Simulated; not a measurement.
**LiCrF3: from a guess to a relaxed structure**

Aim: relax a trial structure of LiCrF3 and see where it ends.

Method: DFT PBE, scalar-relativistic, plane waves, PAW.

## 1. The structure to begin with

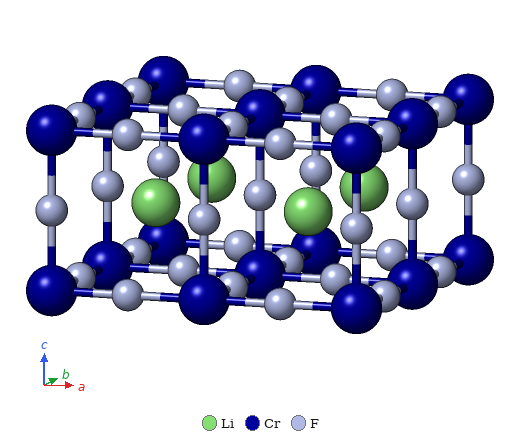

The starting structure, seen slightly off an axis (lithium green, chromium blue, fluorine light blue). 2×2×1 cells are drawn. Atoms on the faces are drawn again on the opposite ones.

Coordinates:

```cif
data_structure
_symmetry_space_group_name_H-M 'P 1'
_symmetry_Int_Tables_number 1
_cell_length_a 3.6689
_cell_length_b 3.6689
_cell_length_c 3.6689
_cell_angle_alpha 90.000
_cell_angle_beta 90.000
_cell_angle_gamma 90.000
_cell_volume 49.39
loop_
_atom_site_label
_atom_site_type_symbol
_atom_site_fract_x
_atom_site_fract_y
_atom_site_fract_z
_atom_site_occupancy
Li1 Li 0.50000 0.50000 0.50000 1
Cr1 Cr 0.00000 0.00000 0.00000 1
F1 F 0.50000 0.00000 0.00000 1
F2 F 0.00000 0.50000 0.00000 1
F3 F 0.00000 0.00000 0.50000 1
```

Recipe of the guess: perovskite family, tilts a0a0a0 (Pm-3m, No. 221). Its size is a rough estimate.

## 2. The guess as it stands, on a coarse mesh

Contents of input.yaml:

```yaml
crystal:
  lattice:
    - [3.66894028, 0.0, 0.0]
    - [0.0, 3.66894028, 0.0]
    - [0.0, 0.0, 3.66894028]
  atoms:
    - { symbol: Li, position: [0.5, 0.5, 0.5] }
    - { symbol: Cr, position: [0.0, 0.0, 0.0], spin: 3.0 }
    - { symbol: F, position: [0.5, 0.0, 0.0] }
    - { symbol: F, position: [0.0, 0.5, 0.0] }
    - { symbol: F, position: [0.0, 0.0, 0.5] }
basis:
  ecutwfc: 420
kpoints:
  mp_grid: { grid: [6, 6, 6] }
hamiltonian:
  xc: pbe
scf:
  occupations: { method: gaussian, width: 0.1 }
  lower_state_search: "off"
output:
  forces: true
  stress: true
  eigenvalues: true
  populations: true
magnetization:
  spin_polarized: true
```

On the command line:

```
dft run input.yaml --threads 1 --pin off --max-ram 2048MiB --backend cpu --events-out ev --progress --plain --runs-dir out
```

The log of the run, shortened:

```text
Warning: RAYON_NUM_THREADS=1 ignored (pool sized by the plan → 1); use --threads N
[...]
Pseudopotentials: kind: paw
Pseudopotential: Li, paw, valence charge 3, recommended cutoff 420 eV (normal), Li.paw
Pseudopotential: Cr, paw, valence charge 14, recommended cutoff 420 eV (normal), Cr.paw
Pseudopotential: F, paw, valence charge 7, recommended cutoff 420 eV (normal), F.paw
Functional definition: PBE
[...]
Crystal: 5 atoms, lattice volume = 49.388 Å³
Basis set: ecut = 420 eV, 949 PW (Γ), exchange–correlation on 50×50×50 points (8 copies of the dense FFT grid, shifted against one another)
Bands: 26, of which v1, the nominal top of the filled ones, is band 19 counted from 1 (18 counted from 0)
Symmetry: 48 space group operations
Space group: Pm-3m (ITA 221), of the structure as read, at distance tolerance 3.7e-5 Å
Magnetic group: BNS 221.92 (UNI 1594), of the structure as read, at distance tolerance 3.7e-5 Å
k-points: 20 of 216
[...]
Starting moments: Σ|m| = 3 μB on 1 of 5 sites
[...]
SCF iter   1: F=—  HF=-6014.385250 eV  |F-HF|=—  |Δ(HF+E_count)|=         —  Δρ=1.46e-1 (↑1.46e-1 ↓1.15e-1)  dr2=3.05e1  dr2_m=3.63e-1  M=2.932 μB ∫|m|=3.006 μB  β_m=0.30  ethr=3.10e-3  ⟨swp⟩=4.8  Hψ=3843  notcnv=0
[...]
spin=Collinear: Kerker preconditioning applied to the charge; magnetization (m = ρ↑ − ρ↓) channel mixes plain (no charge-response kernel on spin).
[...]
SCF converged after 15 iterations
Magnetization: 3.7407 μB (20.8703 up, 17.1297 down)
Absolute magnetization: 3.7671 μB (∫|ρ↑−ρ↓|, with the PAW one-centre terms)
Spin contamination: 0.0147 ħ² per cell (⟨S²⟩ above its minimum at these occupations)
Per-site moments (μB) at R_I (Å): [(0.0065530849109810526, 1.070162177599544), (2.7362318418504006, 0.75671893275), (0.0628337740332892, 0.75671893275), (0.06283377403328926, 0.75671893275), (0.06283377403328945, 0.75671893275)]
Free energy (F): -6008.238553 eV
[...]
E sigma→0 (E₀):  -6008.235842 eV
Entropy (-TS):   -0.005421 eV (-1.084 meV/atom)
Fermi energy:    11.885147 eV
[...]
--- Forces (eV/Å), atoms counted from 1 ---
  atom   1  Li     0.00000000     0.00000000    -0.00000000
  atom   2  Cr    -0.00000000     0.00000000    -0.00000000
  atom   3  F      0.00000000    -0.00000000     0.00000000
  atom   4  F      0.00000000     0.00000000     0.00000000
  atom   5  F      0.00000000     0.00000000    -0.00000000
[...]
--- Stress (GPa, compression-positive) ---
       47.360054       0.000000       0.000000
       -0.000000      47.360054       0.000000
       -0.000000       0.000000      47.360054
  P = ⅓ Tr σ = 47.3601 GPa (473.601 kbar)
--- Band table (eV; the first three rows and the last of 40) ---
[... band rows left out ...]
[...]
--- Löwdin populations: 5 sites ---
  site symbol       q [e]    m [muB]
     0     Li      2.3362     0.0298
     1     Cr     12.9069     3.4033
     2      F      7.5305     0.0804
     3      F      7.5305     0.0804
     4      F      7.5305     0.0804
  spilling = 0.004356 (of n_electrons = 38.000000)
```

It took 3 s on 1 thread of Intel Xeon 6975P-C (Granite Rapids), shared host; peak memory 0.36 GiB.

Site by site:

```
atom  moment in the atom's sphere (μB)  Löwdin electrons
 Li1                              0.01              2.34
 Cr2                              2.74             12.91
  F3                              0.06              7.53
  F4                              0.06              7.53
  F5                              0.06              7.53
```

The Löwdin counts miss 0.17 of the 38 electrons, which the atomic orbitals do not span, so they are no charges.

The probe gives pressure 47.4 GPa, largest force 0.00 eV/Å, gap on this mesh none (metal). A guess like this is first relaxed loosely on the coarse mesh.

## 3. A loose first relaxation

input.yaml, as its differences from that of step 2:

```diff
@@ -27 +27,6 @@
   spin_polarized: true
+relax:
+  adjacent_minimum: "off"
+  f_tol: 0.04
+  max_steps: 70
+  cell: { stress_tol: 0.4 }
```

On the command line:

```
dft run input.yaml --threads 1 --pin off --max-ram 2048MiB --backend cpu --events-out ev --progress --plain --runs-dir out
```

The log of the run:

```text
Warning: RAYON_NUM_THREADS=1 ignored (pool sized by the plan → 1); use --threads N
Engine: dft, x86_64-unknown-linux-gnu
[... 5 set-up lines as earlier in the session ...]
  parameter kappa = 0.804
  parameter beta = 0.06672455060314922
  exchange = pbe_x(kappa = kappa, mu = beta*pi^2/3)
  correlation = pbe_c(beta = beta)
Crystal: 5 atoms, lattice volume = 49.388 Å³
Basis set: ecut = 420 eV, 949 PW (Γ), exchange–correlation on 50×50×50 points (8 copies of the dense FFT grid, shifted against one another)
Bands: 26, of which v1, the nominal top of the filled ones, is band 19 counted from 1 (18 counted from 0)
[... 2 set-up lines as earlier in the session ...]
Magnetic group: BNS 221.92 (UNI 1594), of the structure as read, at distance tolerance 3.7e-5 Å
k-points: 20 of 216
Non-local potential: Li, projectors of the file, l = 0: 3, l = 1: 2, l = 2: 1
Non-local potential: Cr, projectors of the file, l = 0: 3, l = 1: 2, l = 2: 3, l = 3: 1
Non-local potential: F, projectors of the file, l = 0: 2, l = 1: 2, l = 2: 1
PAW form: soft (Blöchl's): semilocal exchange-correlation on the pseudo side does not see the compensation charge
PAW one-centre angular grid: Li, 110 points (default); XC on 64 Gauss nodes
PAW one-centre angular grid: Cr, 590 points (default); XC on 64 Gauss nodes
PAW one-centre angular grid: F, 110 points (default); XC on 64 Gauss nodes
Initial density: superposition of atomic densities (chi_scale 0.1, normalization cell, long waves kept (reshape's long-wave potential 0.01 eV rms))
Starting moments: Σ|m| = 3 μB on 1 of 5 sites
Initial wavefunctions: pseudopotential atomic-orbital guess
Functional: x = pbe(κ = 0.804, μ = 0.2195149727645171), c = pbe(β = 0.06672455060314922)
SCF iter   1: F=—  HF=-6014.385250 eV  |F-HF|=—  |Δ(HF+E_count)|=         —  Δρ=1.46e-1 (↑1.46e-1 ↓1.15e-1)  dr2=3.05e1  dr2_m=3.63e-1  M=2.932 μB ∫|m|=3.006 μB  β_m=0.30  ethr=3.10e-3  ⟨swp⟩=4.8  Hψ=3843  notcnv=0
preconditioner: auto → Kerker (q_TF=auto, 2.612 Å⁻¹)  [metal: Δε(μ)=0.071 eV  Ē_g=13.930 eV  σ=0.100 eV  W_gap=0.38  n_scr=18 (ndim 8)  ℏωp=28.0 eV  f_vac=0.000  D(μ)=1.97/eV (n_scr^D=18)]
spin=Collinear: Kerker preconditioning applied to the charge; magnetization (m = ρ↑ − ρ↓) channel mixes plain (no charge-response kernel on spin).
SCF iter   2: F=—  HF=-6008.843963 eV  |F-HF|=—  |Δ(HF+E_count)|=    5.54e0  Δρ=6.13e-2 (↑6.13e-2 ↓1.76e-2)  dr2=3.46e0  dr2_m=2.93e-1  M=3.090 μB ∫|m|=3.124 μB  β_m=0.30  ethr=3.10e-3  ⟨swp⟩=2.9  Hψ=2442  notcnv=0  defer=74
Mixer restart at iter 2: flushing history
spin-set hold released at iteration 2 (the charge has settled, or the pull on large starting moments outlasts its swing): the magnetisation degrees of freedom join the quasi-Newton model from the next iteration; the mixer history was flushed
SCF iter   3: F=—  HF=-6008.359501 eV  |F-HF|=—  |Δ(HF+E_count)|=   4.84e-1  Δρ=3.94e-2 (↑3.94e-2 ↓1.31e-2)  dr2=1.53e0  dr2_m=1.43e-1  M=3.125 μB ∫|m|=3.152 μB  β_m=0.57  ethr=3.10e-3  ⟨swp⟩=2.0  Hψ=1495  notcnv=0  defer=73
SCF iter   4: F=—  HF=-6008.159191 eV  |F-HF|=—  |Δ(HF+E_count)|=   2.00e-1  Δρ=1.12e-2 (↑7.75e-3 ↓1.12e-2)  dr2=6.48e-2  dr2_m=1.13e-2  M=3.223 μB ∫|m|=3.248 μB  β_m=0.69  ethr=3.10e-3  ⟨swp⟩=2.5  Hψ=2027  notcnv=0  defer=69
SCF iter   5: F=—  HF=-6008.212124 eV  |F-HF|=—  |Δ(HF+E_count)|=   5.29e-2  Δρ=9.68e-3 (↑9.68e-3 ↓8.16e-3)  dr2=2.60e-2  dr2_m=3.13e-2  M=3.367 μB ∫|m|=3.389 μB  β_m=0.84  ethr=1.71e-4  ⟨swp⟩=2.1  Hψ=2130  notcnv=0  defer=62
SCF iter   6: F=—  HF=-6008.225727 eV  |F-HF|=—  |Δ(HF+E_count)|=   1.36e-2  Δρ=7.35e-3 (↑7.05e-3 ↓7.35e-3)  dr2=2.62e-3  dr2_m=2.09e-2  M=3.557 μB ∫|m|=3.577 μB  β_m=0.92  ethr=6.85e-5  ⟨swp⟩=2.0  Hψ=1848  notcnv=0  defer=62
SCF iter   7: F=—  HF=-6008.240607 eV  |F-HF|=—  |Δ(HF+E_count)|=   1.49e-2  Δρ=8.41e-3 (↑8.41e-3 ↓3.01e-3)  dr2=1.60e-2  dr2_m=1.33e-2  M=3.676 μB ∫|m|=3.696 μB  β_m=0.87  ethr=6.90e-6  ⟨swp⟩=2.0  Hψ=1844  notcnv=0  defer=62
SCF iter   8: F=—  HF=-6008.242498 eV  |F-HF|=—  |Δ(HF+E_count)|=   1.89e-3  Δρ=7.00e-3 (↑7.00e-3 ↓1.66e-3)  dr2=1.83e-2  dr2_m=8.03e-3  M=3.762 μB ∫|m|=3.786 μB  β_m=0.82  ethr=6.90e-6  ⟨swp⟩=2.2  Hψ=1959  notcnv=0  defer=62
SCF iter   9: F=—  HF=-6008.241515 eV  |F-HF|=—  |Δ(HF+E_count)|=   9.83e-4  Δρ=3.65e-3 (↑3.65e-3 ↓6.57e-4)  dr2=5.94e-3  dr2_m=1.97e-3  M=3.755 μB ∫|m|=3.779 μB  β_m=0.91  ethr=6.90e-6  ⟨swp⟩=2.2  Hψ=1429  notcnv=0  defer=61
SCF iter  10: F=—  HF=-6008.240877 eV  |F-HF|=—  |Δ(HF+E_count)|=   6.37e-4  Δρ=1.49e-3 (↑1.49e-3 ↓5.07e-4)  dr2=6.44e-4  dr2_m=4.29e-4  M=3.750 μB ∫|m|=3.773 μB  β_m=0.77  ethr=6.90e-6  ⟨swp⟩=1.8  Hψ=1103  notcnv=0  defer=61
SCF iter  11: F=—  HF=-6008.240881 eV  |F-HF|=—  |Δ(HF+E_count)|=   3.84e-6  Δρ=1.21e-4 (↑1.21e-4 ↓6.88e-5)  dr2=2.19e-6  dr2_m=3.78e-6  M=3.740 μB ∫|m|=3.763 μB  β_m=0.88  ethr=1.69e-6  ⟨swp⟩=2.3  Hψ=1392  notcnv=0  defer=61
SCF iter  12: F=—  HF=-6008.238552 eV  |F-HF|=—  |Δ(HF+E_count)|=   2.33e-3  Δρ=4.59e-5 (↑4.08e-5 ↓4.59e-5)  dr2=1.38e-6  dr2_m=2.75e-7  M=3.741 μB ∫|m|=3.764 μB  β_m=0.94  ethr=5.76e-9  ⟨swp⟩=3.0  Hψ=2025  notcnv=0  defer=61
SCF iter  13: F=—  HF=-6008.238553 eV  |F-HF|=—  |Δ(HF+E_count)|=   3.97e-7  Δρ=2.72e-5 (↑2.72e-5 ↓2.41e-5)  dr2=7.33e-7  dr2_m=6.69e-8  M=3.741 μB ∫|m|=3.763 μB  β_m=0.97  ethr=3.62e-9  ⟨swp⟩=1.0  Hψ=979  notcnv=0  defer=61
SCF iter  14: F=—  HF=-6008.238553 eV  |F-HF|=—  |Δ(HF+E_count)|=   1.16e-7  Δρ=1.10e-5 (↑1.10e-5 ↓5.95e-6)  dr2=1.11e-7  dr2_m=8.34e-9  M=3.741 μB ∫|m|=3.764 μB  β_m=0.97  ethr=1.93e-9  ⟨swp⟩=2.2  Hψ=1315  notcnv=0  defer=61
SCF iter  15: F=-6008.238553 eV  HF=-6008.238553 eV  |F-HF|=1.48e-8  |Δ(HF+E_count)|=   1.37e-8  Δρ=5.71e-6 (↑5.71e-6 ↓1.89e-6)  dr2=2.33e-8  dr2_m=3.54e-9  M=3.741 μB ∫|m|=3.764 μB  ethr=2.63e-10  ⟨swp⟩=6.8  Hψ=3618  notcnv=0
SCF 1 converged in 15 iterations: F = -6008.238553 eV  dr2 = 2.33e-8
relax step   1: F+E_penalty+E_count = -6008.23855269 eV  Δ(F+E_penalty+E_count) = +0.000e0 eV  max|allowed force component| = 1.094e-29 eV/Å  Δτ_max = 0.0000 Å  P = +47.360 GPa  Ω = 49.388 Å³  (15 SCF iters, dr2 threshold 1.00e-7 eV, accepted)
[... from here on, the SCF cycles and remarks between the steps are left out ...]
relax step   2: F+E_penalty+E_count = -6009.66590439 eV  Δ(F+E_penalty+E_count) = -1.427e0 eV  max|allowed force component| = 5.949e-30 eV/Å  Δτ_max = 0.0000 Å  P = +17.139 GPa  Ω = 56.926 Å³  energy of the carried Pulay correction = -3.053e-2 eV  (10 SCF iters, dr2 threshold 5.00e-7 eV, accepted)
relax step   3: F+E_penalty+E_count = -6009.96761927 eV  Δ(F+E_penalty+E_count) = -3.017e-1 eV  max|allowed force component| = 8.125e-30 eV/Å  Δτ_max = 0.0000 Å  P = +2.587 GPa  Ω = 62.305 Å³  energy of the carried Pulay correction = -4.982e-2 eV  (9 SCF iters, dr2 threshold 5.00e-7 eV, accepted)
relax step   4: F+E_penalty+E_count = -6009.97280902 eV  Δ(F+E_penalty+E_count) = -5.190e-3 eV  max|allowed force component| = 1.448e-29 eV/Å  Δτ_max = 0.0000 Å  P = +0.075 GPa  Ω = 63.369 Å³  energy of the carried Pulay correction = -5.342e-2 eV  (6 SCF iters, dr2 threshold 5.00e-7 eV, accepted)
relax step   5: F+E_penalty+E_count = -6010.25748925 eV  Δ(F+E_penalty+E_count) = -2.847e-1 eV  max|allowed force component| = 5.206e-30 eV/Å  Δτ_max = 0.0000 Å  P = +6.798 GPa  Ω = 63.369 Å³  stress off target by 6.80e0 GPa  SCF on the basis re-selected at this cell (its energy is not comparable with the rows above)  (9 SCF iters)
relax step   6: F+E_penalty+E_count = -6010.33041853 eV  Δ(F+E_penalty+E_count) = -7.293e-2 eV  max|allowed force component| = 4.094e-29 eV/Å  Δτ_max = 0.0000 Å  P = +2.641 GPa  Ω = 66.344 Å³  energy of the carried Pulay correction = -1.335e-2 eV  (8 SCF iters, dr2 threshold 5.00e-7 eV, accepted)
relax step   7: F+E_penalty+E_count = -6010.32670943 eV  Δ(F+E_penalty+E_count) = +3.709e-3 eV  max|allowed force component| = 3.687e-29 eV/Å  Δτ_max = 0.0000 Å  P = -0.749 GPa  Ω = 69.365 Å³  energy of the carried Pulay correction = -3.366e-2 eV  (9 SCF iters, dr2 threshold 5.00e-7 eV, accepted)
relax step   8: F+E_penalty+E_count = -6010.33379038 eV  Δ(F+E_penalty+E_count) = -7.081e-3 eV  max|allowed force component| = 2.971e-30 eV/Å  Δτ_max = 0.0000 Å  P = -0.042 GPa  Ω = 68.674 Å³  energy of the carried Pulay correction = -2.829e-2 eV  (6 SCF iters, dr2 threshold 5.00e-7 eV, accepted)
relax step   9: F+E_penalty+E_count = -6010.36553995 eV  Δ(F+E_penalty+E_count) = -3.175e-2 eV  max|allowed force component| = 2.393e-30 eV/Å  Δτ_max = 0.0000 Å  P = +0.185 GPa  Ω = 68.674 Å³  stress off target by 1.85e-1 GPa  SCF on the basis re-selected at this cell (its energy is not comparable with the rows above)  (6 SCF iters)
basis re-selected at this cell: Δ(F+E_penalty+E_count) = -3.175e-2 eV, ΔP = +0.226 GPa vs the last step (what re-selecting the basis moved, of the pressure what is left beyond the Pulay correction that the steps carried, after the strain that the cell walked since its last selection, with what the two solves' SCF thresholds leave and, on support functions, any second-order correction that the steps lacked; it is no measure of the basis error at this ecutwfc). The dense FFT grid was sized anew with the basis: this SCF ran on 30×30×30 points, the steps before it on 27×27×27, so part of this shift can come from that change (see relax.cell in the input reference). This SCF's stress stands 1.85e-1 GPa from its target on what of the cell is left free (relax.cell.stress_tol is 4.00e-1 GPa) and its largest allowed force component is 2.39e-30 eV/Å (relax.f_tol is 4.00e-2 eV/Å): within both
SCF converged after 6 iterations
Magnetization: 3.9582 μB (20.9791 up, 17.0209 down)
Absolute magnetization: 4.0122 μB (∫|ρ↑−ρ↓|, with the PAW one-centre terms)
Spin contamination: 0.0114 ħ² per cell (⟨S²⟩ above its minimum at these occupations)
Per-site moments (μB) at R_I (Å): [(0.005229132028690385, 1.1944637000839429), (3.141088536126666, 0.8446133822105305), (0.0345479862402754, 0.8446133822105305), (0.03454798624027604, 0.8446133822105305), (0.03454798624027616, 0.8446133822105305)]
Free energy (F): -6010.365540 eV
Harris-Foulkes:  -6010.365540 eV  (|F-HF|=1.71e-9)
Internal energy: -6010.357016 eV  (E = F + TS)
E sigma→0 (E₀):  -6010.361278 eV
Entropy (-TS):   -0.008524 eV (-1.705 meV/atom)
Fermi energy:    6.926258 eV
--- Per-component energies (eV) ---
  E_band       = -529.471175
  E_kinetic    = 981.084489
  E_local      = -4471.219473  (includes V_loc(G=0)·N_el)
  E_nonlocal   = 273.771586
  E_hartree    = 1819.620737
  E_xc         = -387.083166
  E_vxc        = -494.989432  (∫ρ·V_xc dr)
  E_paw        = -1822.857442  (= ΣΔE_a)
  E_vpaw       = -457.369783  (= ΣTr[D̂ρ^β])
  E_aug_tail   = 0.006491  (compensation charges beyond the density's cutoff)
  E_ewald      = -2403.680240
  E_smearing   = -0.008524  (= −TS)
  E_closure    = 0.000000  (closes the sum)
  Σ components = -6010.365540   (vs F -6010.365540, Δ=0.00e0)
--- Forces (eV/Å), atoms counted from 1 ---
  atom   1  Li     0.00000000     0.00000000    -0.00000000
  atom   2  Cr     0.00000000     0.00000000    -0.00000000
  atom   3  F     -0.00000000    -0.00000000    -0.00000000
  atom   4  F     -0.00000000     0.00000000    -0.00000000
  atom   5  F      0.00000000    -0.00000000     0.00000000
  max |Σ_I F_I| component: 3.81e-30 eV/Å
--- Stress (GPa, compression-positive) ---
        0.184792      -0.000000      -0.000000
       -0.000000       0.184792      -0.000000
       -0.000000      -0.000000       0.184792
  P = ⅓ Tr σ = 0.1848 GPa (1.848 kbar)
--- Band table (eV; the first three rows and the last of 40) ---
  k-point 0 ↑: bands = ["-66.5332", "-43.0802", "-37.9507", "-37.9507", "-37.9507", "-19.0981", "-18.6217", "-18.6217", "-1.3037", "-1.3037", "-1.3037", "0.3083", "0.3083", "0.3083", "0.4134", "0.4134", "0.4134", "4.7969", "4.7969", "4.7969", "6.0846", "6.0846", "6.3539", "13.0109", "13.0109", "13.0109"]
[... 3 lines left out ...]
--- Relaxed structure (7 steps of the walk, 7 accepted, 2 SCFs on fresh bases) ---
  F+E_penalty+E_count = -6010.36553995 eV   max|allowed force component| = 2.393e-30 eV/Å   (the final SCF, on the basis selected at the relaxed cell)
  cell:  # Å, volume = 68.6739 Å³
    - [4.095095186475299, 8.907425992790966e-34, 0.0]
    - [1.4043239177823594e-33, 4.095095186475299, 1.2839532962581572e-34]
    - [3.851859888774472e-34, 1.2839532962581572e-34, 4.095095186475299]
  atoms:
    - { symbol: Li, position: [0.5, 0.5, 0.5] }
    - { symbol: Cr, position: [3.4995208376687795e-36, -3.4995208378963e-36, 2.4059205759839773e-36] }
    - { symbol: F, position: [0.5, -3.499520837861623e-36, 3.499520837805094e-36] }
    - { symbol: F, position: [-8.748802095236934e-37, 0.5, -8.748802094743996e-37] }
    - { symbol: F, position: [-8.748802095092551e-37, 5.249281256729942e-36, 0.5] }
--- Löwdin populations: 5 sites ---
  site symbol       q [e]    m [muB]
     0     Li      2.2239     0.0198
     1     Cr     12.8121     3.7431
     2      F      7.5980     0.0444
     3      F      7.5980     0.0444
     4      F      7.5980     0.0444
  spilling = 0.004469 (of n_electrons = 38.000000)
```

Wall time 21 s (1 thread of Intel Xeon 6975P-C (Granite Rapids), shared host); peak memory 0.41 GiB.

The steps of the relaxation:

| step | E - E(step 1) (eV/cell) | largest force component (eV/Å) | pressure (GPa) | volume (Å³) |
| --- | --- | --- | --- | --- |
| 1 | 0.0000 | 0.0000 | 47.36 | 49.39 |
| 2 | -1.4274 | 0.0000 | 17.14 | 56.93 |
| 3 | -1.7291 | 0.0000 | 2.59 | 62.30 |
| 4 | -1.7343 | 0.0000 | 0.08 | 63.37 |
| 5 | -2.0189 | 0.0000 | 6.80 | 63.37 |
| 6 | -2.0919 | 0.0000 | 2.64 | 66.34 |
| 7 | -2.0882 | 0.0000 | -0.75 | 69.36 |
| 8 | -2.0952 | 0.0000 | -0.04 | 68.67 |
| 9 | -2.1270 | 0.0000 | 0.18 | 68.67 |

Step 1 is the start. Steps 5, 9 each repeat the geometry before them on a plane-wave basis chosen anew, so the energy can jump there without any move. The walk judges its steps with a correction for the finite basis (Pulay term) that this column leaves out, so accepted steps can climb here and lower ones be refused.

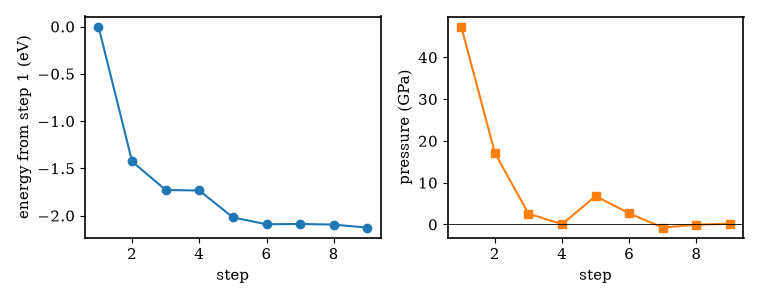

Energy and pressure along the relaxation.

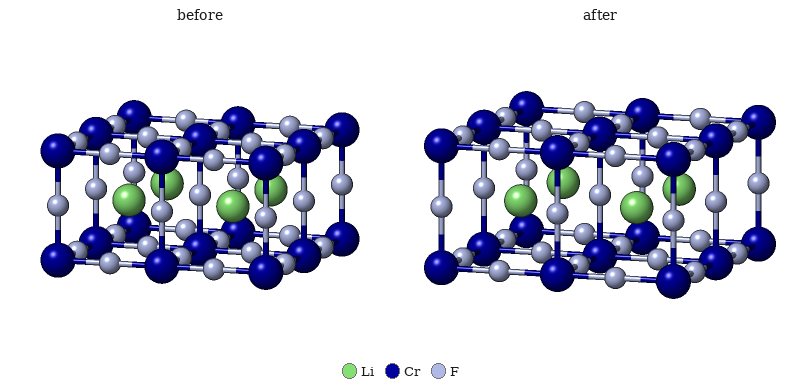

The structure before (left) and after (right) the relaxation, drawn at the same scale.

|  | before | after | change |
| --- | --- | --- | --- |
| a (Å) | 3.669 | 4.095 | +11.6 % |
| b (Å) | 3.669 | 4.095 | +11.6 % |
| c (Å) | 3.669 | 4.095 | +11.6 % |
| volume (Å³/atom) | 9.88 | 13.73 | +39.0 % |
| shortest distance (Å) | 1.834 | 2.048 | +11.6 % |
| space group (0.01 Å) | Pm-3m | Pm-3m | same |

The run keeps the 48 symmetry operations of the start, so it could not have lowered the symmetry.

Per atom:

```
atom  moment in the atom's sphere (μB)  Löwdin electrons
 Li1                              0.01              2.22
 Cr2                              3.14             12.81
  F3                              0.03              7.60
  F4                              0.03              7.60
  F5                              0.03              7.60
```

The Löwdin counts miss 0.17 of the 38 electrons, which the atomic orbitals do not span, so they are no charges.

[end of part 1 of 2]
